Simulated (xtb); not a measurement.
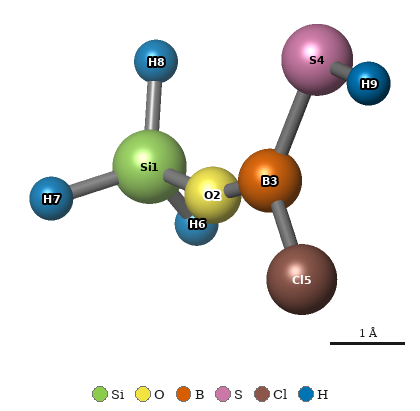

**Figure 1.** The structure (ball-and-stick view, seen at a tilt; atoms are numbered from 1 in the order of the input).

**Frequency calculation of BSiH$_{4}$SClO (part 1 of 2)**

BSiH$_{4}$SClO, computed with GFN2-xTB (xtb 6.7.1 later snapshot).

The geometry was optimised with GFN2-xTB.

Output
```
* xtb version 6.7.1
   ID    Z sym.   atoms
    1   14 si     1
    2    8 o      2
    3    5 b      3
    4   16 s      4
    5   17 cl     5
    6    1 h      6-9

           -------------------------------------------------
          |                Calculation Setup                |
           -------------------------------------------------

          program call               : xtb struc.tmol --hess -I xtb.inp --gfn 2 -u 0
          coordinate file            : struc.tmol
          omp threads                :                     1

           -------------------------------------------------
          |                 G F N 2 - x T B                 |
           -------------------------------------------------

      * Hamiltonian:
        H0-scaling (s, p, d)           1.850000    2.230000    2.230000
        zeta-weighting                 0.500000
      * Dispersion:
        s8                             2.700000
        a1                             0.520000
        a2                             5.000000
        s9                             5.000000
      * Repulsion:
        kExp                           1.500000    1.000000
        rExp                           1.000000
      * Coulomb:
        alpha                          2.000000
        third order                    shell-resolved
        anisotropic                    true
        a3                             3.000000
        a5                             4.000000
        cn-shift                       1.200000
        cn-exp                         4.000000
        max-rad                        5.000000

          ...................................................
          :                      SETUP                      :
          :.................................................:
          :  # basis functions                  42          :
          :  # atomic orbitals                  39          :
          :  # shells                           17          :
          :  # electrons                        30          :
          :  max. iterations                   250          :
          :  Hamiltonian                  GFN2-xTB          :
          :  restarted?                      false          :
          :  GBSA solvation                  false          :
          :  PC potential                    false          :
          :  electronic temp.          300.0000000     K    :
          :  accuracy                    1.0000000          :
          :  -> integral cutoff          0.2500000E+02      :
          :  -> integral neglect         0.1000000E-07      :
          :  -> SCF convergence          0.1000000E-05 Eh   :
          :  -> wf. convergence          0.1000000E-03 e    :
          :  Broyden damping             0.4000000          :
          :  net charge                          0          :
          :  unpaired electrons                  0          :
          ...................................................

 iter      E             dE          RMSdq      gap      omega  full diag
   1    -16.8181551 -0.168182E+02  0.915E+00    6.31       0.0  T
   2    -17.0474879 -0.229333E+00  0.722E+00    3.50       1.0  T
   3    -17.0947516 -0.472638E-01  0.371E+00    4.86       1.0  T
   4    -17.0896003  0.515137E-02  0.251E+00    4.09       1.0  T
   5    -17.1151636 -0.255633E-01  0.978E-01    4.52       1.0  T
   6    -17.1164103 -0.124670E-02  0.228E-01    4.63       1.0  T
   7    -17.1165083 -0.980666E-04  0.879E-02    4.59       1.0  T
   8    -17.1165037  0.457862E-05  0.525E-02    4.58       1.0  T
   9    -17.1165126 -0.890151E-05  0.325E-02    4.60       1.0  T
  10    -17.1165199 -0.728056E-05  0.167E-02    4.59       2.0  T
  11    -17.1165209 -0.974849E-06  0.673E-03    4.59       5.0  T
  12    -17.1165210 -0.983984E-07  0.282E-03    4.59      11.8  T
  13    -17.1165210 -0.210654E-07  0.171E-03    4.59      19.5  T
  14    -17.1165210 -0.151112E-07  0.367E-04    4.59      90.7  T
  15    -17.1165210 -0.321066E-09  0.241E-04    4.59     138.4  T

   *** convergence criteria satisfied after 15 iterations ***

         #    Occupation            Energy/Eh            Energy/eV
      -------------------------------------------------------------
         1        2.0000           -1.0556727             -28.7263
       ...           ...                  ...                  ...
         9        2.0000           -0.4997989             -13.6002
        10        2.0000           -0.4561817             -12.4133
        11        2.0000           -0.4552948             -12.3892
        12        2.0000           -0.4395693             -11.9613
        13        2.0000           -0.4390746             -11.9478
        14        2.0000           -0.4259567             -11.5909
        15        2.0000           -0.4047576             -11.0140 (HOMO)
        16                         -0.2359528              -6.4206 (LUMO)
        17                         -0.2089208              -5.6850
        18                         -0.1929708              -5.2510
        19                         -0.1885835              -5.1316
        20                         -0.1865219              -5.0755
       ...                                ...                  ...
        39                          0.8444135              22.9777
      -------------------------------------------------------------
                  HL-Gap            0.1688047 Eh            4.5934 eV
             Fermi-level           -0.3203552 Eh           -8.7173 eV

 SCC (total)                   0 d,  0 h,  0 min,  0.007 sec
 SCC setup                      ...        0 min,  0.000 sec (  0.774%)
 Dispersion                     ...        0 min,  0.000 sec (  0.448%)
 classical contributions        ...        0 min,  0.000 sec (  0.077%)
 integral evaluation            ...        0 min,  0.001 sec ( 12.339%)
 iterations                     ...        0 min,  0.004 sec ( 64.075%)
 molecular gradient             ...        0 min,  0.001 sec ( 21.285%)
 printout                       ...        0 min,  0.000 sec (  0.861%)

         :::::::::::::::::::::::::::::::::::::::::::::::::::::
         ::                     SUMMARY                     ::
         :::::::::::::::::::::::::::::::::::::::::::::::::::::
         :: total energy             -17.030065892519 Eh    ::
         :: gradient norm              0.000026965335 Eh/a0 ::
         :: HOMO-LUMO gap              4.593411012551 eV    ::
         ::.................................................::
         :: SCC energy               -17.116512930703 Eh    ::
         :: -> isotropic ES            0.076795129180 Eh    ::
         :: -> anisotropic ES         -0.006452220121 Eh    ::
         :: -> anisotropic XC         -0.002936859437 Eh    ::
         :: -> dispersion             -0.006550689810 Eh    ::
         :: repulsion energy           0.086447038184 Eh    ::
         :: add. restraining           0.000000000000 Eh    ::
         :: total charge               0.000000000000 e     ::
         :::::::::::::::::::::::::::::::::::::::::::::::::::::

           -------------------------------------------------
          |                Numerical Hessian                |
           -------------------------------------------------
step length          :   0.00500
SCC accuracy         :   3.00000
Hessian scale factor :   1.00000
frozen atoms in %    :   0.00000    0
RMS gradient         :   0.00003
estimated CPU  time      0.00 min

writing file <hessian>, containing the non-mass-weighted Hessian matrix in atomic units (Eₕ/Bohr²).

 projected vibrational frequencies (cm⁻¹)
eigval :       -0.00     0.00     0.00     0.00     0.00     0.00
eigval :       48.14    61.23    92.93   208.78   311.31   320.80
eigval :      421.36   427.56   603.14   630.36   708.97   739.07
eigval :      771.30   799.62   815.64   856.20  1392.82  2276.80
eigval :     2299.75  2306.42  2475.22
           -------------------------------------------------
          |                Property Printout                |
           -------------------------------------------------

    * Orbital Energies and Occupations

         #    Occupation            Energy/Eh            Energy/eV
      -------------------------------------------------------------
         1        2.0000           -1.0556730             -28.7263
       ...           ...                  ...                  ...
         3        2.0000           -0.7269960             -19.7826
         4        2.0000           -0.6963064             -18.9475
         5        2.0000           -0.5701818             -15.5154
         6        2.0000           -0.5485850             -14.9278
         7        2.0000           -0.5461260             -14.8608
         8        2.0000           -0.5073136             -13.8047
         9        2.0000           -0.4998009             -13.6003
        10        2.0000           -0.4561828             -12.4134
        11        2.0000           -0.4552954             -12.3892
        12        2.0000           -0.4395699             -11.9613
        13        2.0000           -0.4390754             -11.9479
        14        2.0000           -0.4259580             -11.5909
        15        2.0000           -0.4047597             -11.0141 (HOMO)
        16                         -0.2359548              -6.4207 (LUMO)
        17                         -0.2089215              -5.6850
        18                         -0.1929718              -5.2510
        19                         -0.1885847              -5.1317
        20                         -0.1865239              -5.0756
        21                         -0.0963331              -2.6214
        22                         -0.0635458              -1.7292
        23                         -0.0264179              -0.7189
        24                         -0.0234640              -0.6385
        25                         -0.0185879              -0.5058
        26                         -0.0158909              -0.4324
       ...                                ...                  ...
        39                          0.8444122              22.9776
      -------------------------------------------------------------
                  HL-Gap            0.1688048 Eh            4.5934 eV
             Fermi-level           -0.3203573 Eh           -8.7174 eV

     #   Z          covCN         q      C6AA      α(0)
     1  14          3.547     0.520    98.599    19.130
     2   8          1.571    -0.410    21.094     6.197
     3   5          2.529     0.481    15.933     6.899
     4  16          1.876    -0.316   154.772    20.939
     5  17          0.880    -0.281   108.093    15.905
     6   1          0.919    -0.060     4.351     3.262
     7   1          0.919    -0.060     4.352     3.263
     8   1          0.919    -0.064     4.444     3.297
     9   1          0.923     0.189     1.155     1.681

 Mol. C6AA /au·bohr⁶  :       2345.165552
 Mol. C8AA /au·bohr⁸  :      94760.410722
 Mol. α(0) /au        :         80.573197

Wiberg/Mayer (AO) data.
largest (>0.10) Wiberg bond orders for each atom

 ---------------------------------------------------------------------------
     #   Z sym  total        # sym  WBO       # sym  WBO       # sym  WBO
```

The xtb run behind this (9 atoms in its input) took 0.21 s on one thread of Arm Neoverse V2. The command was `xtb struc.tmol --hess -I xtb.inp --gfn 2 -u 0 > xtb.out 2> xtb.err`. The host was shared with other jobs.
